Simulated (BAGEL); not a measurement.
# HF/aug-cc-pVDZ (density fitting with qzvpp-jkfit) run of BNH3Cl (SMILES NBCl)

What is the vertical singlet–triplet gap of BNH3Cl at HF/aug-cc-pVDZ (density fitting with qzvpp-jkfit)? 

Program for the calculation: BAGEL 1.2.2.

5 further runs of the same task are left out: 4 that didn't finish, 1 set aside as unsound or not needed.

## (1) Starting point

BNH3Cl: 6 atoms, total charge 0, spin state singlet. SMILES: `NBCl`. The coordinates come from a PBE0-D4/def2-TZVP relaxation.

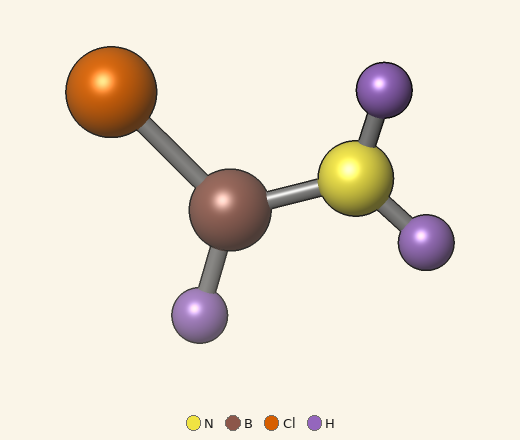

The structure, seen from a chosen angle (nitrogen yellow, boron brown, chlorine orange, hydrogen purple).

## (2) A single-point energy at HF/aug-cc-pVDZ (density fitting with qzvpp-jkfit)

File input.json:

```json
{ "bagel" : [

{
  "title" : "molecule",
  "basis" : "aug-cc-pvdz.json",
  "df_basis" : "qzvpp-jkfit",
  "angstrom" : true,
  "geometry" : [
    { "atom" : "N", "xyz" : [      -0.395600,      -0.007800,      -0.658000 ] },
    { "atom" : "B", "xyz" : [       0.369600,      -0.158900,       0.483700 ] },
    { "atom" : "Cl", "xyz" : [       0.529900,       1.189300,       1.616000 ] },
    { "atom" : "H", "xyz" : [      -0.511800,      -0.749300,      -1.326600 ] },
    { "atom" : "H", "xyz" : [      -0.878600,       0.844500,      -0.888200 ] },
    { "atom" : "H", "xyz" : [       0.928800,      -1.181900,       0.727100 ] }
  ]
},

{
  "title" : "hf"
},

{
  "title" : "print",
  "file" : "orbitals.molden",
  "orbitals" : true
}

]}
```

The basis set aug-cc-pVDZ is read from a file made from the Basis Set Exchange's data (not shown).

Run with:

```console
$ BAGEL_NUM_THREADS=1 BAGEL input.json > input.out
```

Output:

```text
* using 1 threads per process

  ===============================================================
  ===============================================================

  *** Geometry ***

  { "atom" : "N", "xyz" : [     -0.747576,     -0.014740,     -1.243440 ] },
  { "atom" : "B", "xyz" : [      0.698443,     -0.300277,      0.914061 ] },
  { "atom" : "Cl", "xyz" : [      1.001366,      2.247451,      3.053797 ] },
  { "atom" : "H", "xyz" : [     -0.967162,     -1.415972,     -2.506911 ] },
  { "atom" : "H", "xyz" : [     -1.660313,      1.595874,     -1.678455 ] },
  { "atom" : "H", "xyz" : [      1.755178,     -2.233467,      1.374020 ] },

  Number of auxiliary basis functions:      334

  Since a DF basis is specified, we compute 2- and 3-index integrals:
    o Being stored without compression. Storage requirement is 0.027 GB

  Number of basis functions:      100
  Number of electrons      :       32

    * METHOD: MOLECULE                             0.11

  *** RHF ***

  === Nuclear Repulsion ===
    85.3981535376

      * DIIS with orbital gradients will be used.

  === RHF iteration (aug-cc-pvdz.json) ===
      0       -540.05951291          0.02776692           0.03
      1       -540.34533744          0.02029301           0.03
      2       -540.48685290          0.00220163           0.03
      3       -540.48922118          0.00049042           0.03
      4       -540.48936560          0.00013595           0.03
      5       -540.48937595          0.00003025           0.03
      6       -540.48937663          0.00000904           0.04
      7       -540.48937670          0.00000392           0.04
      8       -540.48937671          0.00000104           0.04
      9       -540.48937671          0.00000025           0.03
     10       -540.48937671          0.00000008           0.03
     11       -540.48937671          0.00000003           0.03
     12       -540.48937671          0.00000001           0.03
    * SCF iteration converged.

    * Permanent dipole moment:
           (    0.415370,     0.366381,     0.909880) a.u.

    * METHOD: HF                                   0.55

    * METHOD: PRINT                                0.02

  ===============================================================
```

Wall time 0.95 s (1 thread of Arm Neoverse V2, shared host); peak memory 0.094 GiB.

## (3) The triplet, same level

input.json, as its differences from that of step 2:

```diff
@@ -17,11 +17,5 @@
 
-{
-  "title" : "hf"
-},
+{ "title" : "uhf", "nopen" : 2 },
 
-{
-  "title" : "print",
-  "file" : "orbitals.molden",
-  "orbitals" : true
-}
+{ "title" : "print", "file" : "orbitals.molden", "orbitals" : true }
```

The basis set aug-cc-pVDZ is read from a file made from the Basis Set Exchange's data (not shown).

Run with:

```console
$ BAGEL_NUM_THREADS=1 BAGEL input.json > input.out
```

Output:

```text
* using 1 threads per process

  ===============================================================
  ===============================================================

  *** Geometry ***

  { "atom" : "N", "xyz" : [     -0.747576,     -0.014740,     -1.243440 ] },
  { "atom" : "B", "xyz" : [      0.698443,     -0.300277,      0.914061 ] },
  { "atom" : "Cl", "xyz" : [      1.001366,      2.247451,      3.053797 ] },
  { "atom" : "H", "xyz" : [     -0.967162,     -1.415972,     -2.506911 ] },
  { "atom" : "H", "xyz" : [     -1.660313,      1.595874,     -1.678455 ] },
  { "atom" : "H", "xyz" : [      1.755178,     -2.233467,      1.374020 ] },

  Number of auxiliary basis functions:      334

  Since a DF basis is specified, we compute 2- and 3-index integrals:
    o Being stored without compression. Storage requirement is 0.027 GB

  Number of basis functions:      100
  Number of electrons      :       32

    * METHOD: MOLECULE                             0.11

  *** Open-shell HF ***

  === Nuclear Repulsion ===
    85.3981535376

      * DIIS with orbital gradients will be used.

  === UHF iteration (aug-cc-pvdz.json) ===
      0       -539.68864438          0.06299118           0.06
      1       -539.78625238          0.06880052           0.07
      2       -539.73809087          0.06064800           0.07
      3       -540.21392294          0.01979728           0.06
      4       -540.26245287          0.00791361           0.07
      5       -540.27292637          0.00192684           0.07
      6       -540.27433687          0.00026469           0.07
      7       -540.27449725          0.00009891           0.07
      8       -540.27452884          0.00005013           0.07
      9       -540.27453476          0.00002250           0.07
     10       -540.27453586          0.00000919           0.08
     11       -540.27453596          0.00000488           0.08
     12       -540.27453599          0.00000248           0.07
     13       -540.27453600          0.00000139           0.07
     14       -540.27453600          0.00000077           0.07
     15       -540.27453600          0.00000035           0.07
     16       -540.27453600          0.00000019           0.07
     17       -540.27453600          0.00000012           0.07
     18       -540.27453600          0.00000007           0.07
     19       -540.27453600          0.00000004           0.07
     20       -540.27453600          0.00000002           0.07
     21       -540.27453600          0.00000001           0.07
     22       -540.27453600          0.00000000           0.06
    * SCF iteration converged.

    * S^2 (UHF) is 2.0229

    * Permanent dipole moment:
           (    1.348300,     0.213788,     2.322646) a.u.

    * METHOD: UHF                                  1.68

    * METHOD: PRINT                                0.02

  ===============================================================
```

Wall time 2.1 s (1 thread of Arm Neoverse V2, shared host); peak memory 0.09 GiB.

## (4) Summary of results

At HF/aug-cc-pVDZ (density fitting with qzvpp-jkfit):

| quantity | value |
| --- | --- |
| singlet: total energy | -540.48938 Eh |
| singlet: dipole moment | 2.71 D |
| singlet: HOMO energy | -11.72 eV |
| singlet: LUMO energy | 0.90 eV |
| singlet: HOMO–LUMO gap | 12.61 eV |
| triplet: total energy | -540.27454 Eh |
| triplet: dipole moment | 6.85 D |
| triplet: ⟨S²⟩ | 2.023 |
| vertical energy of the triplet above the singlet | 5.846 eV |

In words: At this shape the triplet lies 5.85 eV (564 kJ/mol) above the singlet.
